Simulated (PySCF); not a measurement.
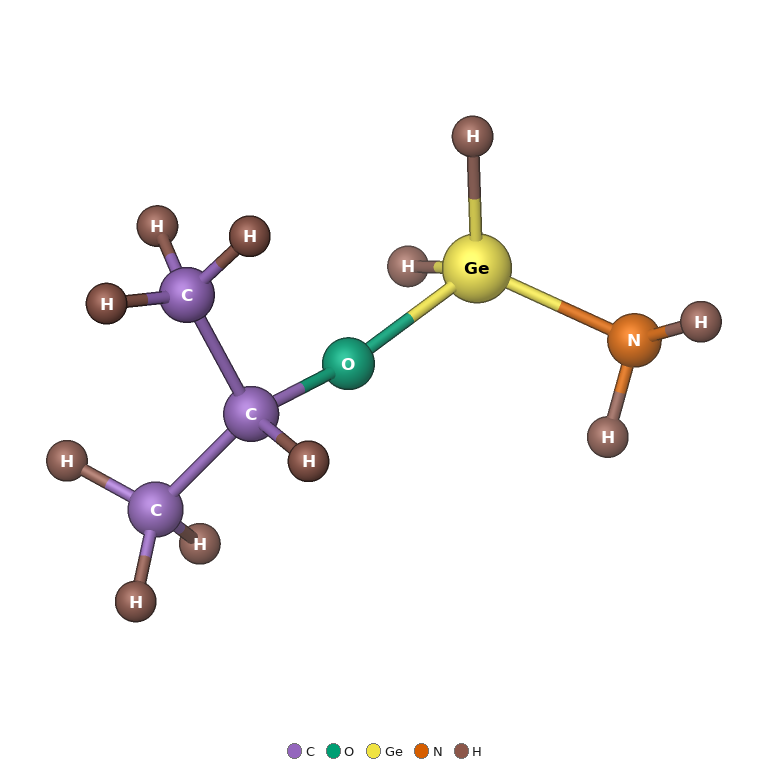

Every bond is drawn as one stick, whatever its order.

Geometry: a frame of a GFN2-xTB molecular-dynamics simulation, not a minimum.

Give the formula.

C₃H₁₁GeNO, 17 atoms: 3 carbon, 11 hydrogen, 1 germanium, 1 nitrogen and 1 oxygen.

Count the bonded pairs by element.

7 C–H, 2 C–C, 2 Ge–H, 2 N–H, 1 C–O, 1 Ge–O, 1 Ge–N.

Time and hardware: the PBE0/pcSseg-1 NMR shielding run behind this (17 atoms in its input) took 65 s on one thread (processor not recorded).
